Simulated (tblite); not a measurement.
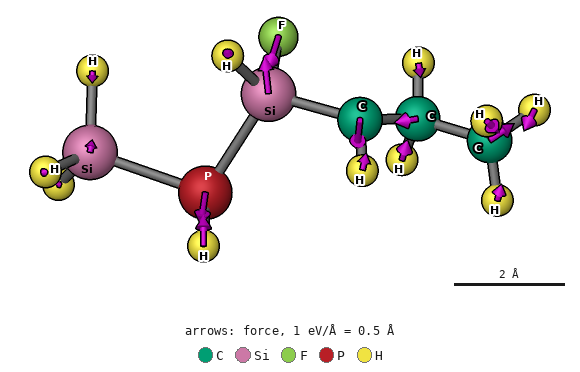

Starting geometry of C3H11FPSi2 (multiplicity 2) with the computed forces as purple arrows. Style: ball-and-stick. Shown at a tilt.

All numbers below come from GFN2-xTB geometry optimisation, gas phase in tblite 0.8.0. 

Question: What follows when this structure is relaxed?

Answer: It isn't relaxed: the largest force vector, on the F atom, is 1.90 eV/Å. The final displacements have little in common with the starting forces (cosine between the two patterns 0.16). After 150 geometry steps the energy has fallen by 84.5 kJ/mol. The largest move after the best rigid fit is that of an H atom, 1.20 Å. Largest moves by element: H 1.20 Å, C 0.80 Å, P 0.58 Å, F 0.47 Å, Si 0.40 Å. Among the contacts that change: F–Si 1.701 → 1.618 Å, H–P 1.442 → 1.382 Å, C–C 1.520 → 1.481 Å, C–H 1.123 → 1.087 Å. Bond angles that change, for instance: Si–P–H 110.1° → 94.0°, C–C–Si 112.2° → 124.7°, Si–P–H 106.1° → 96.0°. Among other motions, groups turn about P–Si by about 50°, C–C by about 35°. The run took 1.6 s on 1 thread of Intel(R) Xeon(R) CPU @ 2.60GHz (shared host).
